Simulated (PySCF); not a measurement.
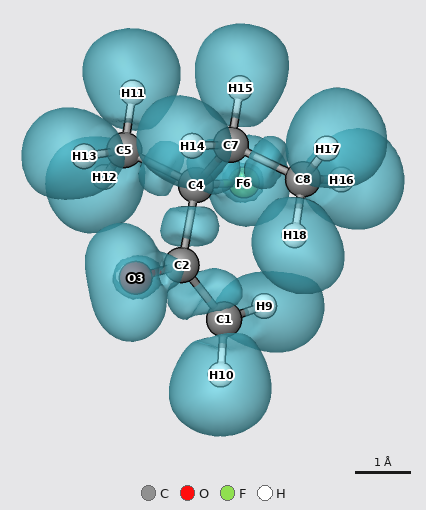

The picture shows: C₆H₁₀FO (SMILES [CH2]C(=O)[C@](C)(F)CC) (doublet). Isosurface of the electron localisation function at 0.75 (cyan), seen at a tilt. Only the valence region is drawn (cores and ρ < 0.01 e/Å³ removed).

Geometry: GFN2-xTB.

The calculation used UKS B3LYP, pcH-1 on C F H O, non-relativistic, mean-field spin-orbit, GIAO (PySCF 2.14.0, density-fitted response routines).

```
atom    x (Å)    y (Å)    z (Å)
   C  -1.4109  -1.5462   0.9412
   C  -1.0546  -0.1933   0.7743
   O  -1.2652   0.6796   1.6179
   C  -0.3003   0.1977  -0.5114
   C  -1.0494   1.3360  -1.1989
   F  -0.2760  -0.8850  -1.3855
   C   1.1433   0.5751  -0.1659
   C   1.8935  -0.5702   0.5052
   H  -1.1948  -2.2805   0.1878
   H  -1.8030  -1.8684   1.8900
   H  -0.4964   1.6729  -2.0723
   H  -2.0314   0.9916  -1.5167
   H  -1.1702   2.1581  -0.4996
   H   1.1085   1.4416   0.4952
   H   1.6544   0.8591  -1.0883
   H   1.9090  -1.4438  -0.1424
   H   2.9184  -0.2740   0.7127
   H   1.4162  -0.8441   1.4449
```

Where are the electrons localised?

Answer. The surface consists of five regions between bonded C–C atoms (shared pairs), ten regions around hydrogen nuclei, one region on F in which the atom's valence shell and bonds are merged and one region on O in which the atom's valence shell and bonds are merged. Profiles from the grid: C–O (1.23 Å): the ELF peaks at about 0.85 between the atoms; a short, strongly polar bond. C–F (1.39 Å): the ELF peaks at about 0.80 between the atoms (a polar covalent bond).

The PySCF run behind this (18 atoms in its input) took 1.7 min of wall time on one thread of Arm Neoverse V1, with a peak memory of 1.1 GiB. The host was shared with other jobs.
